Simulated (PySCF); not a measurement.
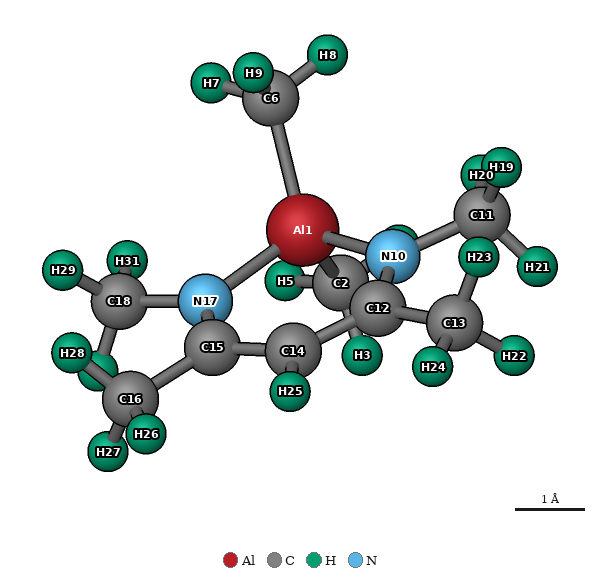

The structure (ball-and-stick view, seen at a tilt; atoms are numbered from 1 in the order of the input). Sticks mark near contacts. Bond lengths as drawn: Al–C 1.98 Å, Al–N 1.93 Å, C–C 1.41 to 1.50 Å, C–H 1.09 to 1.10 Å and C–N 1.33 to 1.45 Å.

## What a change does: NMR shielding calculation on C₉H₁₉AlN₂

System: C₉H₁₉AlN₂ (AlMe2(nacnacMe)).
Method of run 1: GIAO PBE/pcSseg-1 Al:pcSseg-2 NMR shielding, non-relativistic, gas phase (PySCF 2.14.0).

The geometry comes from this level: PBE0-D3(BJ)/def2-SVP. Text and figures count atoms from 1; the logs count them from 0 in places.

**Input file, run 1**
```
{"job": {"kind": "nmr", "xc": "PBE", "basis": {"default": "pcSseg-1", "Al": "pcSseg-2"}, "pop": false}, "charge": 0, "multiplicity": 1}
Al     0.998597     0.015898     0.804802
C      0.778016     0.031457     2.769909
H     -0.281234     0.093559     3.073479
H      1.298429     0.887696     3.234619
H      1.197237    -0.871947     3.247127
C      2.854831     0.032520     0.124705
H      3.422318    -0.861424     0.438995
H      3.425984     0.899527     0.501958
H      2.899379     0.071520    -0.977268
N     -0.033507     1.428281    -0.003650
C      0.378407     2.770823     0.346075
C     -1.056506     1.242233    -0.827730
C     -1.771199     2.439226    -1.388381
C     -1.521211    -0.026698    -1.216304
C     -1.018585    -1.279570    -0.821938
C     -1.692710    -2.499637    -1.383211
N      0.005851    -1.431449     0.007009
C      0.458592    -2.759965     0.360606
H      0.700138     3.357442    -0.531879
H      1.235231     2.721782     1.034343
H     -0.417415     3.338533     0.858629
H     -2.191670     3.059274    -0.580722
H     -1.078207     3.082322    -1.953550
H     -2.587789     2.139395    -2.055198
H     -2.367250    -0.040804    -1.901795
H     -2.514856    -2.226880    -2.054712
H     -2.097023    -3.131592    -0.576637
H     -0.976226    -3.120848    -1.943604
H      0.820554    -3.329770    -0.512857
H     -0.327127    -3.358594     0.852769
H      1.297534    -2.683049     1.067901
```

The first line tells a small driver script what to run in PySCF; the rest is the geometry in Å.

Command:
```bash
OMP_NUM_THREADS=2 python <driver script> task.json out
```

Hardware: 2 CPU threads, shared host.

**Output, shortened to warnings, some set-up lines, iterations and results (run 1)**
```
coarse grid: 25304 points
[...]
cycle   1  E = -705.2719427318  dE =  8.909e-01  |g| = 9.847e-01  |ddm| = 5.017e+00
cycle   2  E = -704.8898475785  dE =  3.821e-01  |g| = 1.523e+00  |ddm| = 2.548e+00
cycle   3  E = -705.5134998872  dE = -6.237e-01  |g| = 2.599e-01  |ddm| = 1.783e+00
cycle   4  E = -705.5272024553  dE = -1.370e-02  |g| = 1.007e-01  |ddm| = 2.990e-01
cycle   5  E = -705.5295014256  dE = -2.299e-03  |g| = 2.553e-02  |ddm| = 1.079e-01
[... 6 lines ...]
cycle  12  E = -705.6194359234  dE = -9.633e-06  |g| = 1.014e-03  |ddm| = 6.869e-03
cycle  13  E = -705.6194360983  dE = -1.749e-07  |g| = 6.088e-04  |ddm| = 1.516e-03
cycle  14  E = -705.6194361881  dE = -8.983e-08  |g| = 1.186e-04  |ddm| = 6.631e-04
cycle  15  E = -705.6194361911  dE = -2.971e-09  |g| = 4.680e-05  |ddm| = 1.371e-04
cycle  16  E = -705.6194361917  dE = -5.500e-10  |g| = 5.072e-06  |ddm| = 4.227e-05
converged SCF energy = -705.6194361917

GIAO shielding tensors (ppm)
atom      isotropic    diamagn.    paramagn.     s11        s22        s33       span
  0 Al     402.967     804.086    -401.119    341.982    375.492    491.427    149.446
  1 C      194.312     254.157     -59.845    188.195    195.401    199.340     11.145
  2 H       32.131      33.971      -1.840     28.508     29.634     38.251      9.743
  3 H       32.008      31.803       0.205     28.005     29.774     38.245     10.240
  4 H       32.006      31.939       0.067     27.908     29.890     38.219     10.311
  5 C      194.175     254.139     -59.964    188.392    195.362    198.771     10.379
  6 H       32.026      31.943       0.082     27.966     29.895     38.216     10.250
  7 H       32.026      31.844       0.182     28.013     29.779     38.287     10.274
  8 H       32.130      34.040      -1.911     28.512     29.674     38.203      9.692
  9 N       79.857     336.226    -256.369    -74.254     89.732    224.095    298.349
 10 C      144.331     246.407    -102.076    125.726    136.799    170.469     44.743
 11 C       13.981     254.795    -240.814    -67.250    -17.362    126.556    193.806
 12 C      157.057     250.493     -93.436    144.448    149.808    176.914     32.467
 13 C       78.587     259.733    -181.146     -5.351    109.404    131.709    137.059
 14 C       13.869     254.819    -240.950    -67.400    -17.530    126.537    193.937
 15 C      157.021     250.506     -93.484    144.369    149.814    176.880     32.510
 16 N       79.852     336.287    -256.434    -74.149     89.725    223.981    298.129
 17 C      144.298     246.409    -102.111    125.710    136.803    170.381     44.671
 18 H       28.484      30.317      -1.833     24.783     26.481     34.189      9.406
 19 H       28.211      32.149      -3.939     23.675     29.523     31.434      7.758
 20 H       28.492      30.300      -1.808     24.796     26.477     34.202      9.406
 21 H       29.197      29.442      -0.246     25.118     28.313     34.159      9.041
 22 H       29.192      29.479      -0.287     25.091     28.354     34.132      9.041
 23 H       29.688      29.852      -0.164     25.252     29.604     34.209      8.957
 24 H       26.407      36.767     -10.361     22.438     25.283     31.498      9.060
 25 H       29.690      29.859      -0.168     25.252     29.613     34.206      8.954
 26 H       29.186      29.451      -0.265     25.092     28.318     34.147      9.054
 27 H       29.205      29.484      -0.279     25.119     28.362     34.134      9.015
 28 H       28.488      30.338      -1.850     24.844     26.404     34.216      9.372
[...]
```

The input of run 2 differs as follows (lines with − go, lines with + come):
```diff
-"xc": "PBE"
+"xc": "B3LYP"
```

What does this change do to the results?

The total energies belong to different methods, so their difference says nothing on which is more stable or more accurate. The HOMO goes from −4.54 to −5.38 eV. The LUMO goes from −1.77 to −1.14 eV. The dipole moment goes from 3.09 to 3.32 D. Of all shieldings, the largest change is that of C12 and C15, by −9.2 ppm. The functional changes from PBE to B3LYP. Exact exchange removes part of the self-interaction error of semilocal functionals, which pushes filled and empty levels apart. The SCF takes 14 iterations against 16.

**Output, shortened to warnings, some set-up lines, iterations and results (run 2)**
```
coarse grid: 25304 points
[...]
cycle   1  E = -706.1604163437  dE =  1.121e+00  |g| = 8.024e-01  |ddm| = 4.951e+00
cycle   2  E = -706.0597415952  dE =  1.007e-01  |g| = 1.019e+00  |ddm| = 1.684e+00
cycle   3  E = -706.3198036687  dE = -2.601e-01  |g| = 1.684e-01  |ddm| = 1.044e+00
cycle   4  E = -706.3254867352  dE = -5.683e-03  |g| = 5.826e-02  |ddm| = 1.811e-01
cycle   5  E = -706.3262392935  dE = -7.526e-04  |g| = 1.338e-02  |ddm| = 5.759e-02
cycle   6  E = -706.3262794342  dE = -4.014e-05  |g| = 3.757e-03  |ddm| = 1.316e-02
cycle   7  E = -706.3262827899  dE = -3.356e-06  |g| = 4.712e-04  |ddm| = 3.554e-03
cycle   8  E = -706.4140232207  dE = -6.876e-05  |g| = 8.772e-03  |ddm| = 4.893e-02
cycle   9  E = -706.4140137479  dE =  9.473e-06  |g| = 1.075e-02  |ddm| = 1.705e-02
cycle  10  E = -706.4140422976  dE = -2.855e-05  |g| = 1.674e-03  |ddm| = 9.979e-03
cycle  11  E = -706.4140429149  dE = -6.173e-07  |g| = 3.897e-04  |ddm| = 1.703e-03
cycle  12  E = -706.4140429473  dE = -3.233e-08  |g| = 8.652e-05  |ddm| = 3.556e-04
cycle  13  E = -706.4140429489  dE = -1.641e-09  |g| = 3.115e-05  |ddm| = 1.009e-04
cycle  14  E = -706.4140429491  dE = -2.244e-10  |g| = 8.207e-06  |ddm| = 3.404e-05
converged SCF energy = -706.4140429491

GIAO shielding tensors (ppm)
atom      isotropic    diamagn.    paramagn.     s11        s22        s33       span
  0 Al     409.864     803.133    -393.269    351.953    380.262    497.375    145.422
  1 C      193.172     253.509     -60.338    187.046    194.062    198.406     11.360
  2 H       32.364      34.208      -1.844     28.761     29.885     38.446      9.685
  3 H       32.206      31.939       0.267     28.229     29.956     38.434     10.205
  4 H       32.204      32.083       0.121     28.129     30.069     38.413     10.285
  5 C      193.051     253.493     -60.442    187.206    194.016    197.930     10.723
  6 H       32.223      32.086       0.137     28.186     30.075     38.408     10.222
  7 H       32.224      31.982       0.243     28.237     29.961     38.476     10.239
  8 H       32.366      34.280      -1.914     28.765     29.925     38.407      9.641
  9 N       80.307     337.082    -256.775    -78.552     91.391    228.081    306.633
 10 C      144.143     244.864    -100.722    126.249    136.363    169.816     43.568
 11 C        4.785     254.653    -249.868    -83.549    -29.585    127.489    211.038
 12 C      156.240     249.211     -92.971    143.264    149.491    175.966     32.703
 13 C       79.225     259.922    -180.697     -7.747    110.809    134.613    142.361
 14 C        4.678     254.674    -249.996    -83.684    -29.752    127.470    211.154
 15 C      156.209     249.224     -93.015    143.198    149.496    175.933     32.735
 16 N       80.290     337.130    -256.840    -78.463     91.347    227.986    306.449
 17 C      144.104     244.860    -100.756    126.240    136.360    169.713     43.473
 18 H       28.706      30.408      -1.702     24.966     26.731     34.420      9.454
 19 H       28.443      32.076      -3.633     23.811     29.734     31.783      7.972
 20 H       28.713      30.391      -1.678     24.979     26.727     34.433      9.454
 21 H       29.372      29.444      -0.073     25.269     28.540     34.307      9.038
 22 H       29.368      29.482      -0.114     25.242     28.582     34.280      9.038
 23 H       29.829      29.777       0.052     25.246     29.798     34.444      9.198
 24 H       26.759      36.885     -10.126     22.588     25.814     31.876      9.288
 25 H       29.831      29.784       0.048     25.247     29.806     34.442      9.194
 26 H       29.362      29.453      -0.091     25.245     28.544     34.296      9.051
 27 H       29.380      29.486      -0.106     25.268     28.589     34.283      9.015
 28 H       28.709      30.427      -1.718     25.028     26.653     34.446      9.418
[...]
```

**The two runs side by side**

```csv
quantity,run 1,run 2
outcome,converged,converged
total energy (hartree),−705.619436,−706.414043
HOMO (eV),−4.54,−5.38
LUMO (eV),−1.77,−1.14
dipole moment (D),3.09,3.32
shielding of Al1 (ppm),403.0,409.9
shielding of C2 (ppm),194.3,193.2
shielding of C6 (ppm),194.2,193.1
shielding of C12 (ppm),14.0,4.8
shielding of C13 (ppm),157.1,156.2
shielding of C15 (ppm),13.9,4.7
shielding of C16 (ppm),157.0,156.2
SCF iterations,16,14
basis functions,325,325
wall time (shared host),50 s,38 s
```

Hardware for the timed runs behind this: 2 threads of AMD EPYC 9R45. The machines were shared with other jobs.
